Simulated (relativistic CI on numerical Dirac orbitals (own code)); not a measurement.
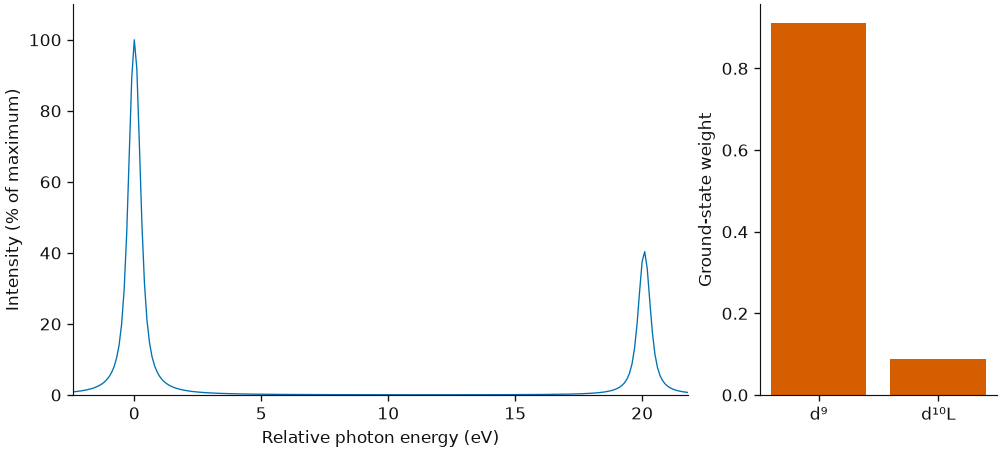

L₂,₃ X-ray absorption of nominal Cu²⁺ (d⁹) with Δ = 6.4, U_dd = 6.7, U_pd = 8, 10Dq = 1.5 (ligand 0.6), V(eg) = 2.4, V(t2g) = −1.12 eV, final-state hopping scaled by 1. Charge-transfer multiplet model of a cubic metal–ligand cluster, up to 1 ligand hole (L), atomic integrals computed for Dirac–Coulomb–Breit ions and scaled by 0.7, 20 K, Voigt broadening (Lorentzian 0.4 eV, Gaussian 0.3 eV). Energies are counted from the highest peak in the lower part of the range.

> What does the figure show?

The main maxima lie at 0.0 eV (100) and 20.1 eV (40), heights in % of the largest. The features below about 12 eV belong to the L₃ edge, those above mostly to the L₂ edge. The ground state is 91 % d⁹ and 9 % d¹⁰L, with 9.09 d electrons and S = 0.50.
